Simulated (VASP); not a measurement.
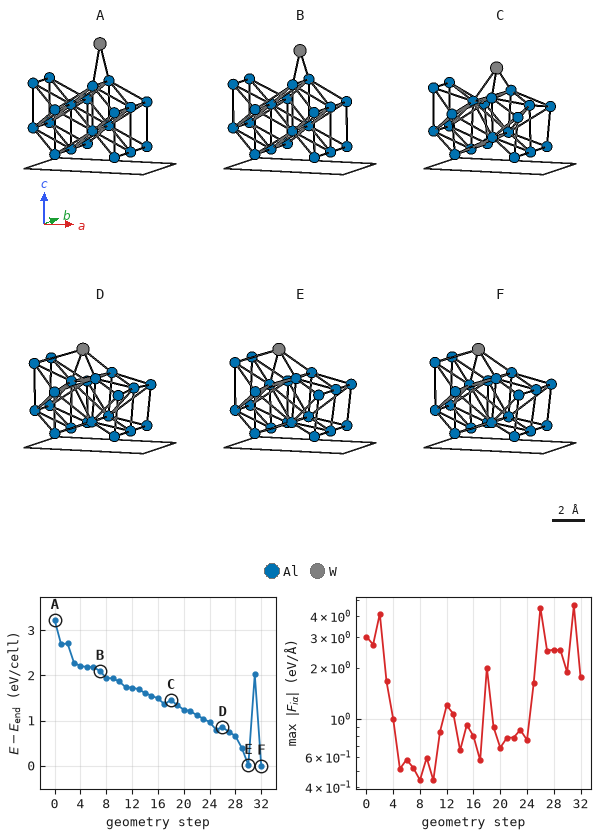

Frames of a relaxation of a slab of composition Al16W, marked on the history of the run. A ball-and-stick model of the cell of the calculation, outlined in the plane, without the vacuum (origin shifted), seen slightly off an axis.

The run lets the atoms move in a fixed cell. 4 atoms are held fixed.

Computed with Kohn-Sham DFT of a periodic cell, PBE, VASP PAW PBE potentials, recommended (VASP 6.6.1).

The input:
```
SYSTEM = Al16W
PREC = Accurate
ENCUT = 520
EDIFF = 1E-6
ISMEAR = 0
SIGMA = 0.15
LREAL = Auto
LASPH = .TRUE.
NELM = 100
ALGO = Fast
ISIF = 2
LWAVE = .FALSE.
LCHARG = .FALSE.
GGA = PE
IBRION = 2
NSW = 80
EDIFFG = -0.03
```

Command:
```bash
cat potpaw_PBE.64/Al/POTCAR potpaw_PBE.64/W_sv/POTCAR > POTCAR
mpirun -np 1 vasp_std > vasp.out
```

Describe the path.

The run was cut off at its time limit before the relaxation converged, so the last structure is only a point on the way. The energy falls by 3.227 eV per cell of the calculation in 32 geometry steps. The largest force component goes from 3 to 1.8 eV/Å. The atom that moves furthest is the W atom (2.33 Å at 40° to the normal (−c side)). Largest moves by element: W 2.33 Å, Al 0.89 Å. The lattice vectors keep their values. Among the contacts that change: Al–W 4.950 → 2.870 Å, Al–W 4.434 → 2.361 Å, Al–W 4.943 → 2.915 Å, Al–Al 2.864 → 3.505 Å. New near contacts form, among them: Al–W (4.43 → 2.36 Å), Al–W (4.94 → 2.92 Å), Al–W (4.95 → 2.87 Å). Among the angles between lasting bonds that change: Al–Al–Al 90.0° → 78.3°, Al–Al–Al 90.0° → 78.8°, Al–Al–Al 120.0° → 110.8°. From step 0 to 7: the W atom moves most (0.44 Å), energy −1.127 eV per cell of the calculation. From step 7 to 18: the W atom moves most (1.16 Å), energy −0.647 eV per cell of the calculation. From step 18 to 26: the W atom moves most (0.94 Å), energy −0.601 eV per cell of the calculation. From step 26 to 30: the W atom moves most (0.28 Å), energy −0.838 eV per cell of the calculation. From step 30 to 32: the W atom moves most (0.03 Å), energy −14.8 meV per cell of the calculation.

Limits of the set-up: the k-point mesh may be coarse for a cell with partly filled bands.

Run time: the PBE relaxation behind this (17 atoms in its input) was stopped at its time limit after 91 min of wall time on one MPI rank of Intel Xeon 6975P-C (Granite Rapids). The host was shared with other jobs, which can slow a run.
